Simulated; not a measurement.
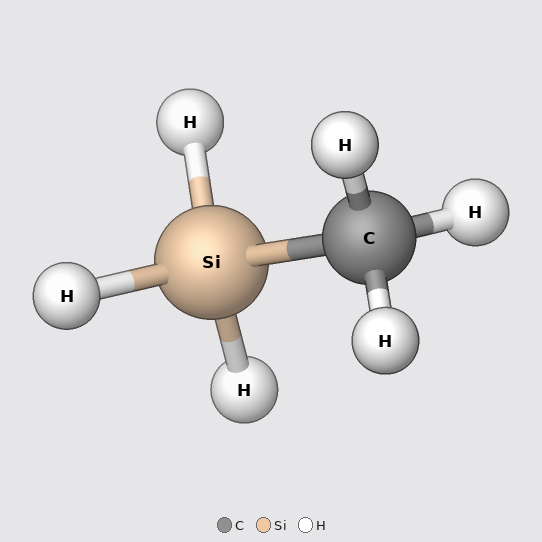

The computed structure is the end point of a PBE0-D4/def2-TZVP optimisation. Method: RKS PBE0-D4/def2-TZVP.

Question: Give the dispersion correction at this level.

Answer: −8.1 kJ/mol.

Question: Estimate the dipole moment.

Answer: 0.83 D.

Run time: the PBE0-D4/def2-TZVP relaxation behind this (8 atoms in its input) took 9.5 s of wall time on 4 threads of Intel Xeon at 2.5 GHz. The host was shared, and the program was a development build.
